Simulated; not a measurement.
# GdBi (zincblende): the equilibrium volume

At what volume is GdBi (zincblende) free of pressure? This structure was made by substitution into a known type, so it needn't be the compound's stable form.

Program: an electronic-structure code. Level of theory: DFT r²SCAN, scalar-relativistic, plane waves, PAW (the target; the first runs use scalar-relativistic PBE). These are calculated values, not measurements.

2 further runs of the same task are left out: 1 that didn't finish, 1 set aside as unsound or not needed. Runs told in other sessions of the task aren't counted.

## (1) The starting structure

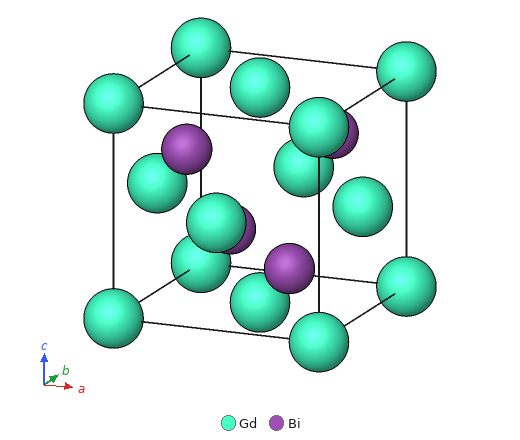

Start, viewed slightly off an axis; gadolinium teal, bismuth purple. Atoms on the faces are drawn again on the opposite ones. The cell drawn here is the conventional one.

Structure file:

```xyz
2
Lattice="0.0000 3.4603 3.4603 3.4603 0.0000 3.4603 3.4603 3.4603 0.0000" Properties=species:S:1:pos:R:3 pbc="T T T"
Gd    0.0000    0.0000    0.0000
Bi    1.7302    1.7302    1.7302
```

The moments start at Gd 7.00 μB.

## (2) The first run (PBE, 6×6×6 mesh)

The input, input.yaml:

```yaml
crystal:
  lattice:
    - [0.0, 3.4603141974, 3.4603141974]
    - [3.4603141974, 0.0, 3.4603141974]
    - [3.4603141974, 3.4603141974, 0.0]
  atoms:
    - { symbol: Gd, position: [0.0, 0.0, 0.0], spin: 7.0 }
    - { symbol: Bi, position: [0.25, 0.25, 0.25] }
basis:
  ecutwfc: 420
  ecutrho_ratio: 4
kpoints:
  mp_grid: { grid: [6, 6, 6] }
hamiltonian:
  xc: pbe
scf:
  occupations: { method: gaussian, width: 0.05 }
output:
  forces: true
  stress: true
  eigenvalues: true
  populations: true
magnetization:
  spin_polarized: true
```

Started as:

```sh
$ dft run input.yaml --threads 2 --pin off --max-ram 2662MiB --backend cpu --events-out ev --progress --plain --runs-dir out
```

Output (excerpt; [...] marks lines left out):

```text
Warning: RAYON_NUM_THREADS=2 ignored (pool sized by the plan → 2); use --threads N
Gd: projections on atomic orbitals take those of the free atom [Kr 4d10] 4f7 5s2 5p6 5d1 6s2, of charge +0.00 (hamiltonian.pseudopotentials.projection_atoms); the dataset's partial waves leave at most 2.5e-4 of an orbital's norm unspanned inside its sphere
[...]
Pseudopotentials: kind: paw
Pseudopotential: Gd, paw, valence charge 18, recommended cutoff 420 eV (normal), Gd.paw
Pseudopotential: Bi, paw, valence charge 15, recommended cutoff 420 eV (normal), Bi.paw
Functional definition: PBE
[...]
Crystal: 2 atoms, lattice volume = 82.866 Å³
Basis set: ecut = 420 eV, 1639 PW (Γ), exchange–correlation on 72×72×72 points (8 copies of the dense FFT grid, shifted against one another)
Bands: 24, of which v1, the nominal top of the filled ones, is band 17 counted from 1 (16 counted from 0)
Symmetry: 24 space group operations
Space group: F-43m (ITA 216), of the structure as read, at distance tolerance 4.4e-5 Å
Magnetic group: BNS 216.74 (UNI 1576), of the structure as read, at distance tolerance 4.4e-5 Å
k-points: 16 of 216 (time reversal used)
[...]
Starting moments: Σ|m| = 7 μB on 1 of 2 sites
[...]
SCF iter   1: F=—  HF=-21729.870748 eV  |F-HF|=—  |Δ(HF+E_count)|=         —  Δρ=2.57e-2 (↑2.57e-2 ↓1.68e-2)  dr2=2.01e0  dr2_m=7.23e-2  M=7.000 μB ∫|m|=7.002 μB  β_m=0.30  ethr=3.10e-3  ⟨swp⟩=5.2  Hψ=2951  notcnv=0
[...]
SCF iter  10: F=-21729.468259 eV  HF=-21729.468259 eV  |F-HF|=3.64e-11  |Δ(HF+E_count)|=   3.92e-8  Δρ=1.30e-6 (↑7.79e-7 ↓1.30e-6)  dr2=9.29e-10  dr2_m=6.62e-10  M=7.000 μB ∫|m|=7.086 μB  ethr=1.38e-11  ⟨swp⟩=6.2  Hψ=3537  notcnv=0
[...]
SCF converged after 10 iterations
Magnetization: 7.0000 μB (20.0000 up, 13.0000 down)
Absolute magnetization: 7.0870 μB (∫|ρ↑−ρ↓|, with the PAW one-centre terms)
Spin contamination: 0.0141 ħ² per cell (⟨S²⟩ above its minimum at these occupations)
Per-site moments (μB) at R_I (Å): [(6.938626330064837, 1.2361470000100487), (-0.023390892776415192, 1.2361470000100487)]
Free energy (F): -21729.468259 eV
[...]
E sigma→0 (E₀):  -21729.468259 eV
Fermi energy:    7.864380 eV
[...]
--- Forces (eV/Å), atoms counted from 1 ---
  atom   1  Gd     0.00000000    -0.00000000     0.00000000
  atom   2  Bi    -0.00000000     0.00000000     0.00000000
[...]
--- Stress (GPa, compression-positive) ---
        3.871906       0.000000      -0.000000
       -0.000000       3.871906       0.000000
       -0.000000       0.000000       3.871906
  P = ⅓ Tr σ = 3.8719 GPa (38.719 kbar)
--- Band table (eV; the first three rows and the last of 32) ---
  k-point 0 ↑: bands = ["-37.3515", "-14.8925", "-14.8925", "-14.8925", "-13.4612", "-13.4612", "-13.3699", "-13.3699", "-13.3699", "-2.2982", "3.2385", "3.2385", "3.2385", "3.2669", "3.2687", "3.2687", "3.2687", "6.6123", "6.6123", "6.6123", "9.4498", "9.9211", "9.9211", "13.8523"]
[...]
--- Löwdin populations: 2 sites ---
  site symbol       q [e]    m [muB]
     0     Gd     17.4097     7.0502
     1     Bi     15.5538    -0.0534
  spilling = 0.001106 (of n_electrons = 33.000000)
```

It took 3.9 s on 2 threads of AMD EPYC 7R13 (Zen 3), shared host; peak memory 0.49 GiB.

Read off: volume 41.433 Å³/atom, pressure 3.87 GPa, gap on the mesh 0.82 eV, spin moments in the atoms' spheres Gd 6.94 μB.

## (3) Stepping to 42.503 Å³/atom (PBE, 6×6×6 mesh)

The input, input.yaml:

```yaml
crystal:
  lattice:
    - [0.0, 3.4898349903, 3.4898349903]
    - [3.4898349903, 0.0, 3.4898349903]
    - [3.4898349903, 3.4898349903, 0.0]
  atoms:
    - { symbol: Gd, position: [0.0, 0.0, 0.0], spin: 7.63 }
    - { symbol: Bi, position: [0.25, 0.25, 0.25] }
basis:
  ecutwfc: 420
  ecutrho_ratio: 4
kpoints:
  mp_grid: { grid: [6, 6, 6] }
hamiltonian:
  xc: pbe
scf:
  occupations: { method: gaussian, width: 0.05 }
output:
  forces: true
  stress: true
  eigenvalues: true
  populations: true
magnetization:
  spin_polarized: true
```

Started as:

```sh
$ dft run input.yaml --threads 2 --pin off --max-ram 2662MiB --backend cpu --events-out ev --progress --plain --runs-dir out
```

Output (excerpt; [...] marks lines left out):

```text
Warning: RAYON_NUM_THREADS=2 ignored (pool sized by the plan → 2); use --threads N
Gd: projections on atomic orbitals take those of the free atom [Kr 4d10] 4f7 5s2 5p6 5d1 6s2, of charge +0.00 (hamiltonian.pseudopotentials.projection_atoms); the dataset's partial waves leave at most 2.5e-4 of an orbital's norm unspanned inside its sphere
[...]
Pseudopotentials: kind: paw
Pseudopotential: Gd, paw, valence charge 18, recommended cutoff 420 eV (normal), Gd.paw
Pseudopotential: Bi, paw, valence charge 15, recommended cutoff 420 eV (normal), Bi.paw
Functional definition: PBE
[...]
Crystal: 2 atoms, lattice volume = 85.005 Å³
Basis set: ecut = 420 eV, 1687 PW (Γ), exchange–correlation on 72×72×72 points (8 copies of the dense FFT grid, shifted against one another)
Bands: 25, of which v1, the nominal top of the filled ones, is band 17 counted from 1 (16 counted from 0)
Symmetry: 24 space group operations
[...]
Magnetization: 7.0000 μB (20.0000 up, 13.0000 down)
Absolute magnetization: 7.0861 μB (∫|ρ↑−ρ↓|, with the PAW one-centre terms)
Spin contamination: 0.0144 ħ² per cell (⟨S²⟩ above its minimum at these occupations)
Per-site moments (μB) at R_I (Å): [(6.940402236953363, 1.2466928746039434), (-0.023241256652390612, 1.2466928746039434)]
Free energy (F): -21729.512352 eV
[...]
E sigma→0 (E₀):  -21729.512352 eV
Fermi energy:    7.562223 eV
[...]
--- Forces (eV/Å), atoms counted from 1 ---
  atom   1  Gd     0.00000000    -0.00000000     0.00000000
  atom   2  Bi    -0.00000000     0.00000000    -0.00000000
[...]
--- Stress (GPa, compression-positive) ---
        2.754982      -0.000000      -0.000000
        0.000000       2.754982       0.000000
       -0.000000       0.000000       2.754982
  P = ⅓ Tr σ = 2.7550 GPa (27.550 kbar)
--- Band table (eV; the first three rows and the last of 32) ---
[... band rows left out ...]
[...]
--- Löwdin populations: 2 sites ---
  site symbol       q [e]    m [muB]
     0     Gd     17.3840     7.0495
     1     Bi     15.5784    -0.0529
  spilling = 0.001138 (of n_electrons = 33.000000)
```

Run time: 4.1 s. Hardware: 2 threads of AMD EPYC 7R13 (Zen 3), shared host; peak memory 0.5 GiB.

This gives: volume 42.503 Å³/atom, pressure 2.75 GPa, mesh gap 0.80 eV, spin moments in the atoms' spheres Gd 6.94 μB.

## (4) Volume 46.005 Å³/atom (PBE, 6×6×6 mesh)

Edit input.yaml of step 3 so:

```diff
@@ -2,5 +2,5 @@
   lattice:
-    - [0.0, 3.4898349903, 3.4898349903]
-    - [3.4898349903, 0.0, 3.4898349903]
-    - [3.4898349903, 3.4898349903, 0.0]
+    - [0.0, 3.5831657744, 3.5831657744]
+    - [3.5831657744, 0.0, 3.5831657744]
+    - [3.5831657744, 3.5831657744, 0.0]
   atoms:
```

Started as:

```sh
$ dft run input.yaml --threads 2 --pin off --max-ram 2662MiB --backend cpu --events-out ev --progress --plain --runs-dir out
```

Output (excerpt; [...] marks lines left out):

```text
Warning: RAYON_NUM_THREADS=2 ignored (pool sized by the plan → 2); use --threads N
Gd: projections on atomic orbitals take those of the free atom [Kr 4d10] 4f7 5s2 5p6 5d1 6s2, of charge +0.00 (hamiltonian.pseudopotentials.projection_atoms); the dataset's partial waves leave at most 2.5e-4 of an orbital's norm unspanned inside its sphere
[...]
Pseudopotentials: kind: paw
Pseudopotential: Gd, paw, valence charge 18, recommended cutoff 420 eV (normal), Gd.paw
Pseudopotential: Bi, paw, valence charge 15, recommended cutoff 420 eV (normal), Bi.paw
Functional definition: PBE
[...]
Crystal: 2 atoms, lattice volume = 92.009 Å³
Basis set: ecut = 420 eV, 1807 PW (Γ), exchange–correlation on 72×72×72 points (8 copies of the dense FFT grid, shifted against one another)
Bands: 25, of which v1, the nominal top of the filled ones, is band 17 counted from 1 (16 counted from 0)
Symmetry: 24 space group operations
[...]
Magnetization: 7.0000 μB (20.0000 up, 13.0000 down)
Absolute magnetization: 7.0817 μB (∫|ρ↑−ρ↓|, with the PAW one-centre terms)
Spin contamination: 0.0152 ħ² per cell (⟨S²⟩ above its minimum at these occupations)
Per-site moments (μB) at R_I (Å): [(6.943200945989514, 1.280033941973053), (-0.022120133089820183, 1.280033941973053)]
Free energy (F): -21729.566704 eV
[...]
E sigma→0 (E₀):  -21729.566704 eV
Fermi energy:    6.672033 eV
[...]
--- Forces (eV/Å), atoms counted from 1 ---
  atom   1  Gd     0.00000000    -0.00000000    -0.00000000
  atom   2  Bi    -0.00000000     0.00000000    -0.00000000
[...]
--- Stress (GPa, compression-positive) ---
       -0.080177       0.000000      -0.000000
       -0.000000      -0.080177       0.000000
       -0.000000       0.000000      -0.080177
  P = ⅓ Tr σ = -0.0802 GPa (-0.802 kbar)
--- Band table (eV; the first three rows and the last of 32) ---
[... band rows left out ...]
[...]
--- Löwdin populations: 2 sites ---
  site symbol       q [e]    m [muB]
     0     Gd     17.3119     7.0460
     1     Bi     15.6466    -0.0502
  spilling = 0.001259 (of n_electrons = 33.000000)
```

Wall time 4.3 s (2 threads of AMD EPYC 7R13 (Zen 3), shared host); peak memory 0.49 GiB.

This gives: volume 46.005 Å³/atom, pressure -0.08 GPa, gap on the mesh 0.72 eV, spin moments in the atoms' spheres Gd 6.94 μB.

## (5) First run at r²SCAN

Edit input.yaml of step 4 so:

```diff
@@ -6,11 +6,11 @@
   atoms:
-    - { symbol: Gd, position: [0.0, 0.0, 0.0], spin: 7.63 }
+    - { symbol: Gd, position: [0.0, 0.0, 0.0], spin: 7.0 }
     - { symbol: Bi, position: [0.25, 0.25, 0.25] }
 basis:
-  ecutwfc: 420
+  ecutwfc: 500
   ecutrho_ratio: 4
 kpoints:
-  mp_grid: { grid: [6, 6, 6] }
+  mp_grid: { grid: [8, 8, 8] }
 hamiltonian:
-  xc: pbe
+  xc: r2scan
 scf:
```

Started as:

```sh
$ dft run input.yaml --threads 2 --pin off --max-ram 2662MiB --backend cpu --events-out ev --progress --plain --runs-dir out
```

Output:

```text
Warning: RAYON_NUM_THREADS=2 ignored (pool sized by the plan → 2); use --threads N
Gd: projections on atomic orbitals take those of the free atom [Kr 4d10] 4f7 5s2 5p6 5d1 6s2, of charge +0.00 (hamiltonian.pseudopotentials.projection_atoms); the dataset's partial waves leave at most 2.5e-4 of an orbital's norm unspanned inside its sphere
Engine: dft, x86_64-unknown-linux-gnu
Pseudopotentials: kind: paw
Pseudopotential: Gd, paw, valence charge 18, recommended cutoff 500 eV (meta_gga), Gd.paw
Pseudopotential: Bi, paw, valence charge 15, recommended cutoff 500 eV (meta_gga), Bi.paw
Functional definition: r2SCAN
  parameter k0 = 0.174
  parameter k1 = 0.065
  parameter a1 = 4.9479
  exchange = r2scan_x(k0 = k0, k1 = k1, a1 = a1)
  correlation = r2scan_c
Crystal: 2 atoms, lattice volume = 92.009 Å³
Basis set: ecut = 500 eV, 2277 PW (Γ), exchange–correlation on 160×160×160 points (64 copies of the dense FFT grid, shifted against one another)
Bands: 24, of which v1, the nominal top of the filled ones, is band 17 counted from 1 (16 counted from 0)
Symmetry: 24 space group operations
Space group: F-43m (ITA 216), of the structure as read, at distance tolerance 4.5e-5 Å
Magnetic group: BNS 216.74 (UNI 1576), of the structure as read, at distance tolerance 4.5e-5 Å
k-points: 29 of 512 (time reversal used)
Non-local potential: Gd, projectors of the file, l = 0: 3, l = 1: 2, l = 2: 2, l = 3: 3
Non-local potential: Bi, projectors of the file, l = 0: 2, l = 1: 2, l = 2: 2, l = 3: 2
PAW form: soft (Blöchl's): semilocal exchange-correlation on the pseudo side does not see the compensation charge
PAW frozen core: Gd, regenerated for the run's functional (the file was generated under x = pbe(κ = 0.804, μ = 0.2195149727645171), c = pbe(β = 0.06672455060314922))
PAW frozen core: Bi, regenerated for the run's functional (the file was generated under x = pbe(κ = 0.804, μ = 0.2195149727645171), c = pbe(β = 0.06672455060314922))
PAW one-centre angular grid: Gd, 2702 points (default); XC on 224 Gauss nodes
PAW one-centre angular grid: Bi, 590 points (default); XC on 160 Gauss nodes
Initial density: superposition of atomic densities (chi_scale 0.1, normalization cell, long waves kept (reshape's long-wave potential 0.00 eV rms))
Starting moments: Σ|m| = 7 μB on 1 of 2 sites
Initial wavefunctions: pseudopotential atomic-orbital guess
Functional: x = r2scan, c = r2scan; τ floored in thin density (d = 2e-4 eV/Å³)
SCF iter   1: F=—  HF=-21758.120776 eV  |F-HF|=—  |Δ(HF+E_count)|=         —  Δρ=2.58e-2 (↑2.58e-2 ↓1.67e-2)  dr2=1.33e0  dr2_τ=2.13e-2  dr2_m=1.76e-1  M=7.000 μB ∫|m|=7.023 μB  β_m=1.00  ethr=3.10e-3  ⟨swp⟩=5.2  Hψ=5392  notcnv=0
Mixer restart at iter 1: flushing history
preconditioner: auto → none  [insulator: Δε(μ)=0.421 eV  Ē_g=6.389 eV  σ=0.050 eV  W_gap=1.00  n_scr=14 (ndim 8)  ℏωp=15.0 eV  f_vac=0.023  D(μ)=0.00/eV (n_scr^D=0)  ε∞_Penn≈6.5]
SCF iter   2: F=—  HF=-21757.854583 eV  |F-HF|=—  |Δ(HF+E_count)|=   2.66e-1  Δρ=1.23e-2 (↑8.84e-3 ↓1.23e-2)  dr2=3.09e-1  dr2_τ=4.53e-3  dr2_m=1.60e-2  M=7.000 μB ∫|m|=7.068 μB  β_m=1.00  ethr=3.10e-3  ⟨swp⟩=3.0  Hψ=3238  notcnv=0  defer=60  κ⁻¹=1.0e0(r=1)
SCF iter   3: F=—  HF=-21757.989413 eV  |F-HF|=—  |Δ(HF+E_count)|=   1.35e-1  Δρ=7.96e-3 (↑6.28e-3 ↓7.96e-3)  dr2=1.44e-1  dr2_τ=1.10e-3  dr2_m=2.61e-3  M=7.000 μB ∫|m|=7.094 μB  β_m=1.00  ethr=9.35e-4  ⟨swp⟩=2.5  Hψ=2202  notcnv=0  defer=60  κ⁻¹=3.6e-2(r=2)
SCF iter   4: F=—  HF=-21758.211555 eV  |F-HF|=—  |Δ(HF+E_count)|=   2.22e-1  Δρ=3.46e-3 (↑2.74e-3 ↓3.46e-3)  dr2=1.64e-2  dr2_τ=3.00e-4  dr2_m=2.36e-4  M=7.000 μB ∫|m|=7.160 μB  β_m=1.00  ethr=4.35e-4  ⟨swp⟩=2.7  Hψ=2739  notcnv=0  defer=60  κ⁻¹=4.8e-3(r=3)
SCF iter   5: F=—  HF=-21758.279412 eV  |F-HF|=—  |Δ(HF+E_count)|=   6.79e-2  Δρ=2.72e-3 (↑1.76e-3 ↓2.72e-3)  dr2=8.61e-3  dr2_τ=4.80e-5  dr2_m=2.95e-4  M=7.000 μB ∫|m|=7.190 μB  β_m=1.00  ethr=4.98e-5  ⟨swp⟩=2.0  Hψ=2956  notcnv=0  defer=60  κ⁻¹=5.2e-4(r=4)
SCF iter   6: F=—  HF=-21758.335616 eV  |F-HF|=—  |Δ(HF+E_count)|=   5.62e-2  Δρ=1.42e-3 (↑8.63e-4 ↓1.42e-3)  dr2=2.20e-3  dr2_τ=9.25e-6  dr2_m=1.11e-4  M=7.000 μB ∫|m|=7.225 μB  β_m=1.00  ethr=2.61e-5  ⟨swp⟩=2.0  Hψ=2726  notcnv=0  defer=60  κ⁻¹=2.3e-4(r=5)
SCF iter   7: F=—  HF=-21758.359103 eV  |F-HF|=—  |Δ(HF+E_count)|=   2.35e-2  Δρ=3.83e-4 (↑3.23e-4 ↓3.83e-4)  dr2=1.61e-4  dr2_τ=3.16e-6  dr2_m=1.83e-6  M=7.000 μB ∫|m|=7.249 μB  β_m=1.00  ethr=6.68e-6  ⟨swp⟩=2.0  Hψ=2810  notcnv=0  defer=60  κ⁻¹=1.7e-5(r=6)
SCF iter   8: F=—  HF=-21758.361596 eV  |F-HF|=—  |Δ(HF+E_count)|=   2.49e-3  Δρ=2.38e-4 (↑1.24e-4 ↓2.38e-4)  dr2=5.75e-5  dr2_τ=6.69e-7  dr2_m=4.02e-6  M=7.000 μB ∫|m|=7.253 μB  β_m=1.00  ethr=4.89e-7  ⟨swp⟩=2.0  Hψ=2349  notcnv=0  defer=60  κ⁻¹=3.0e-6(r=7)
SCF iter   9: F=—  HF=-21758.362394 eV  |F-HF|=—  |Δ(HF+E_count)|=   7.98e-4  Δρ=3.93e-5 (↑2.04e-5 ↓3.93e-5)  dr2=2.86e-6  dr2_τ=3.73e-8  dr2_m=2.22e-7  M=7.000 μB ∫|m|=7.259 μB  β_m=1.00  ethr=1.74e-7  ⟨swp⟩=2.0  Hψ=2349  notcnv=0  defer=60  κ⁻¹=9.0e-7(r=8)
SCF iter  10: F=—  HF=-21758.362395 eV  |F-HF|=—  |Δ(HF+E_count)|=   5.88e-7  Δρ=1.10e-5 (↑9.50e-6 ↓1.10e-5)  dr2=2.08e-7  dr2_τ=4.37e-9  dr2_m=3.92e-9  M=7.000 μB ∫|m|=7.259 μB  β_m=1.00  ethr=8.66e-9  ⟨swp⟩=2.0  Hψ=2058  notcnv=0  defer=60  κ⁻¹=1.3e-6(r=8)
SCF iter  11: F=—  HF=-21758.362395 eV  |F-HF|=—  |Δ(HF+E_count)|=   3.16e-7  Δρ=5.22e-6 (↑5.22e-6 ↓5.04e-6)  dr2=4.16e-8  dr2_τ=9.39e-10  dr2_m=3.61e-10  M=7.000 μB ∫|m|=7.259 μB  β_m=1.00  ethr=6.31e-10  ⟨swp⟩=2.0  Hψ=2349  notcnv=0  defer=60  κ⁻¹=8.8e-8(r=8)
SCF iter  12: F=—  HF=-21758.362395 eV  |F-HF|=—  |Δ(HF+E_count)|=   8.79e-8  Δρ=3.83e-6 (↑1.93e-6 ↓3.83e-6)  dr2=2.58e-8  dr2_τ=1.84e-10  dr2_m=1.34e-9  M=7.000 μB ∫|m|=7.259 μB  β_m=1.00  ethr=1.26e-10  ⟨swp⟩=2.0  Hψ=2349  notcnv=0  defer=60  κ⁻¹=3.8e-7(r=8)
SCF iter  13: F=-21758.362395 eV  HF=-21758.362395 eV  |F-HF|=1.05e-8  |Δ(HF+E_count)|=   1.38e-7  Δρ=2.82e-6 (↑4.49e-7 ↓2.82e-6)  dr2=7.11e-9  dr2_τ=9.96e-12  dr2_m=1.87e-9  M=7.000 μB ∫|m|=7.259 μB  ethr=7.83e-11  ⟨swp⟩=5.9  Hψ=5494  notcnv=0
SCF 1 converged in 13 iterations: F = -21758.362395 eV  dr2 = 7.11e-9
this state was not tested for a lower state beside it, because the mixer in use, unlike msr1, does not test its closes by its own steps (another_mixer; see scf.mixing.algorithm and scf.lower_state_search)
SCF converged after 13 iterations
Magnetization: 7.0000 μB (20.0000 up, 13.0000 down)
Absolute magnetization: 7.2613 μB (∫|ρ↑−ρ↓|, with the PAW one-centre terms)
Spin contamination: 0.0250 ħ² per cell (⟨S²⟩ above its minimum at these occupations)
Per-site moments (μB) at R_I (Å): [(7.057839121511441, 1.280033941973053), (-0.07142332443000976, 1.280033941973053)]
Free energy (F): -21758.362395 eV
Harris-Foulkes:  -21758.362395 eV  (|F-HF|=1.05e-8)
Internal energy: -21758.362395 eV  (E = F + TS)
E sigma→0 (E₀):  -21758.362395 eV
Fermi energy:    6.840676 eV
--- Per-component energies (eV) ---
  E_band       = -295.940738
  E_kinetic    = 702.439476
  E_local      = -4600.335604  (includes V_loc(G=0)·N_el)
  E_nonlocal   = 844.666340
  E_hartree    = 1779.910827
  E_xc         = -363.947664
  E_vxc        = -435.950149  (∫ρ·V_xc dr)
  E_paw        = -17158.388486  (= ΣΔE_a)
  E_vpaw       = -392.574813  (= ΣTr[D̂ρ^β])
  E_aug_tail   = -0.000272  (compensation charges beyond the density's cutoff)
  E_vtau       = 25.997006  (kinetic-family band-sum trace: ∫τ·v_τ [+ j·A + Jᵃ·Aᵃ] dr)
  E_ewald      = -2963.921885
  E_core_change = 1.214872  (= ΣΔE_core)
  E_smearing   = -0.000000  (= −TS)
  E_closure    = -0.000000  (closes the sum)
  Σ components = -21758.362395   (vs F -21758.362395, Δ=0.00e0)
--- Forces (eV/Å), atoms counted from 1 ---
  atom   1  Gd     0.00000000    -0.00000000    -0.00000000
  atom   2  Bi    -0.00000000     0.00000000     0.00000000
  max |Σ_I F_I| component: 8.33e-17 eV/Å
--- Stress (GPa, compression-positive) ---
       -0.756455       0.000000      -0.000000
       -0.000000      -0.756455       0.000000
       -0.000000       0.000000      -0.756455
  P = ⅓ Tr σ = -0.7565 GPa (-7.565 kbar)
--- Band table (eV; the first three rows and the last of 58) ---
  k-point 0 ↑: bands = ["-40.8054", "-17.5299", "-17.5299", "-17.5299", "-15.1911", "-15.1911", "-15.1750", "-15.1750", "-15.1750", "-3.6032", "0.8053", "0.8053", "0.8053", "0.8189", "0.8189", "0.8189", "0.8330", "5.3873", "5.3873", "5.3873", "8.3079", "8.7033", "8.7033", "12.3630"]
  k-point 1 ↑: bands = ["-40.8053", "-17.5293", "-17.5293", "-17.5289", "-15.1919", "-15.1919", "-15.1818", "-15.1757", "-15.1757", "-3.5489", "0.8051", "0.8060", "0.8060", "0.8179", "0.8179", "0.8190", "0.8328", "5.1248", "5.4341", "5.4341", "8.6487", "8.6487", "8.8006", "11.6137"]
  k-point 2 ↑: bands = ["-40.8051", "-17.5277", "-17.5277", "-17.5264", "-15.1981", "-15.1935", "-15.1935", "-15.1774", "-15.1774", "-3.4147", "0.8047", "0.8071", "0.8071", "0.8163", "0.8163", "0.8191", "0.8307", "4.7087", "5.5394", "5.5394", "8.6097", "8.6097", "9.6819", "10.3028"]
  k-point 28 ↓: bands = ["-37.1117", "-15.3817", "-15.3689", "-15.2366", "-15.2211", "-15.2154", "-14.9139", "-14.7574", "-14.7418", "-3.1120", "5.0074", "5.1352", "6.0995", "7.9032", "7.9124", "7.9149", "7.9269", "7.9443", "7.9694", "8.0242", "8.1873", "9.5509", "10.0474", "10.5594"]
--- Löwdin populations: 2 sites ---
  site symbol       q [e]    m [muB]
     0     Gd     17.2128     7.1409
     1     Bi     15.7396    -0.1501
  spilling = 0.001443 (of n_electrons = 33.000000)
```

Wall time 15 s (2 threads of AMD EPYC 7R13 (Zen 3), shared host); peak memory 0.72 GiB.

Result: volume 46.005 Å³/atom, pressure -0.76 GPa, mesh gap 1.38 eV, spin moments in the atoms' spheres Gd 7.06; Bi -0.07 μB.

[end of part 1 of 2]
